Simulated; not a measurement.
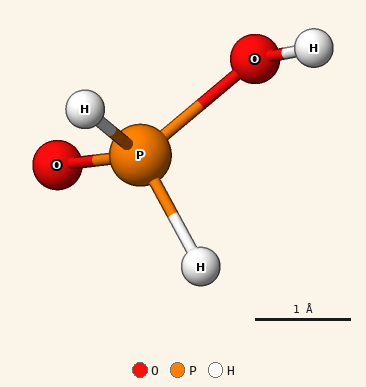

The structure (ball-and-stick view, seen at an oblique angle).

**Run report: PH₃O₂ (charge +1), single-point calculation**

The run: single-point calculation of PH₃O₂, charge +1, multiplicity 2. Method and program: BHLYP/STO-3G, UKS.

The geometry is that of the parent species in another charge or spin state. The geometry comes from this level: GFN2-xTB.

### Input
```yaml
crystal:
  periodic: [false, false, false]
  atoms:
    - {symbol: O, position_ang: [-0.288120, -1.516860, -0.908560]}
    - {symbol: P, position_ang: [-0.161880, -0.180090, -0.371450]}
    - {symbol: O, position_ang: [0.535460, -0.185060, 1.066930]}
    - {symbol: H, position_ang: [-1.351280, 0.506310, -0.156640]}
    - {symbol: H, position_ang: [0.616170, 0.703450, -1.110510]}
    - {symbol: H, position_ang: [0.649650, 0.672250, 1.480220]}
basis:
  gaussian:
    orbitals: STO-3G
hamiltonian:
  xc: {name: BHLYP}
total_charge: 1
magnetization:
  spin_polarized: true
  initial_magnetization: 1
accuracy: high
```

Command:
```bash
dft run molecule.yaml --threads 1 --pin off --max-ram 2610MiB --events-out events.jsonl --progress --plain --runs-dir runs
```

### The program's output
```
Functional definition: BHLYP
  name "BHLYP"
  parameter a = 0.5
  exchange = (1 - a)*b88_x + a*exact_x
  correlation = lyp_c
412 factors; integrals over basis functions are off by at most 3.8e-8 eV
mean field evaluation 1: about -13246.4021 eV, gradient 3.4e1 eV
mean field evaluation 2: about -13236.9904 eV, gradient 6.0e1 eV
mean field evaluation 4: about -13256.4326 eV, gradient 7.1e0 eV
mean field evaluation 8: about -13256.9689 eV, gradient 2.2e-1 eV
mean field evaluation 16: about -13256.9703 eV, gradient 1.2e-4 eV
mean field evaluation 32: about -13256.9369 eV, gradient 5.6e-1 eV
mean field -13256.97032848 eV, -487.1846736744 hartree, gradient 3.6e-8 eV, S^2 0.754168; 2 other end points of the search recorded, 0 dependent functions left out
reference -13256.97034584 eV, -487.1846743125 hartree; 17, 16 occupied and 5, 6 virtual orbitals, 412 factors
Total energy: -13256.97034584 eV, -487.1846743125 hartree
```

### Results in brief

- outcome: converged
- total energy: −487.184674 hartree
- basis functions: 22
- ⟨S²⟩: 0.754
- SCF solution under orbital rotations: stable
- hardware: 1 thread of Arm Neoverse V1, 24 GiB of memory available, shared host
- wall time: 2.9 s
- peak memory: 0.14 GiB
